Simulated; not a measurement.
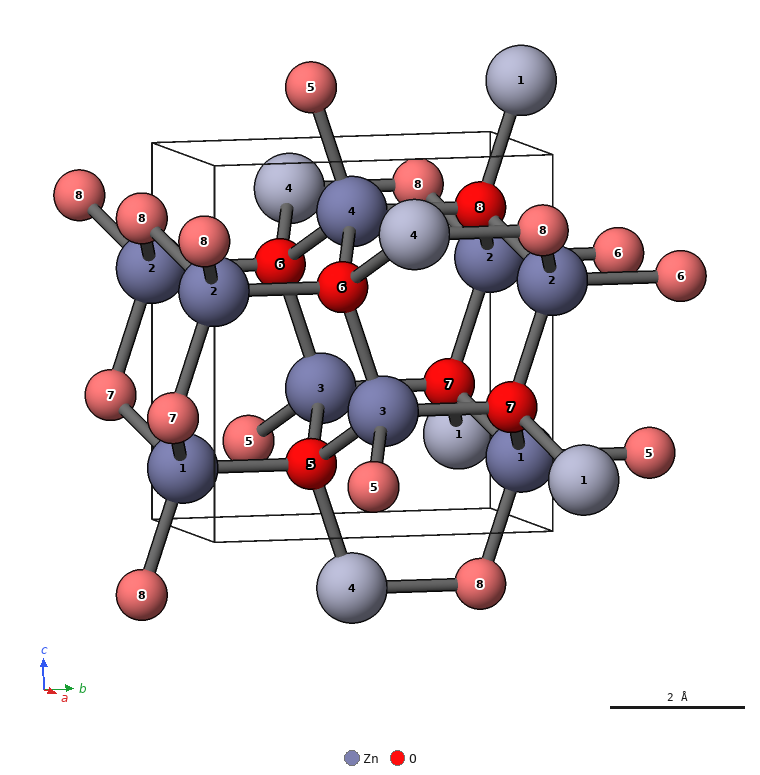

The structure as given in the input (ball-and-stick view of the cell of the calculation, seen slightly off an axis; neighbours outside the cell are drawn fainter; atoms are numbered from 1 in the order of the input). Near neighbours in the crystal (not all of them lie inside the picture): Zn has 4 O at 2.00 to 2.01 Å; O has 4 Zn at 2.00 to 2.01 Å.

## Single-point calculation, with input and output: ZnO

- system: ZnO (P6₃mc, 8 atoms in the cell)
- method: DFT, PBE, plane waves, PAW

## Input file
```yaml
crystal:
  lattice:
    - [-1.63955235, 2.8397879719, 0.0]
    - [0.0, 0.0, 5.2939910131]
    - [4.91865705, 2.8397879718, 0.0]
  atoms:
    - { symbol: Zn, position: [0.5, 0.998484602, 0.166666667] }
    - { symbol: Zn, position: [0.0, 0.998484602, 0.666666667] }
    - { symbol: Zn, position: [0.0, 0.498484602, 0.333333333] }
    - { symbol: Zn, position: [0.5, 0.498484602, 0.833333333] }
    - { symbol: O, position: [0.5, 0.377515398, 0.166666667] }
    - { symbol: O, position: [0.0, 0.377515398, 0.666666667] }
    - { symbol: O, position: [0.0, 0.877515398, 0.333333333] }
    - { symbol: O, position: [0.5, 0.877515398, 0.833333333] }
kpoints:
  mp_grid: { grid: [9, 6, 6] }
scf:
  occupations: { method: fermi_dirac, width: 0.02 }
  max_iter: 100
hamiltonian:
  xc: pbe
  pseudopotentials: { kind: paw }
output:
  forces: true
  stress: true
  eigenvalues: true
magnetization:
  spin_polarized: 2.5
```

Run on 1 thread of Intel Xeon (Sapphire Rapids), 64 GiB of memory available, shared host.

Launch command:
```bash
dft run input.yaml --threads 1 --pin off --max-ram 3584MiB --backend cpu --events-out ev --progress --plain --runs-dir out
```

## Log
```
Error: YAML parse error: error: line 28 column 19: invalid boolean (strict mode expects true/false)
  --> <input>:28:19
   |
26 |   eigenvalues: true
27 | magnetization:
28 |   spin_polarized: 2.5
   |                   ^ invalid boolean (strict mode expects true/false)
```

## Outcome

| quantity | value |
| --- | --- |
| outcome | refused by the program |
| space group (tolerance 0.01 Å) | P6₃mc (186) |

## Diagnosis

This input holds a deliberate fault: a value of the wrong type (`magnetization.spin_polarized`). The program refused the input: “YAML parse error: error: line 28 column 19: invalid boolean (strict mode expects true/false) --> <input>:28:19 | 26 | eigenvalues: true 27 | magnetization: 28 | spin_polarized: 2.5 | ^ invalid boolean (strict mode expects true/false)”

The run behind this (8 atoms in its input) lasted 0.03 s of wall time on one thread of Intel Xeon Platinum 8488C (Sapphire Rapids). The machine was shared, so the time is rough. The program was a development build.
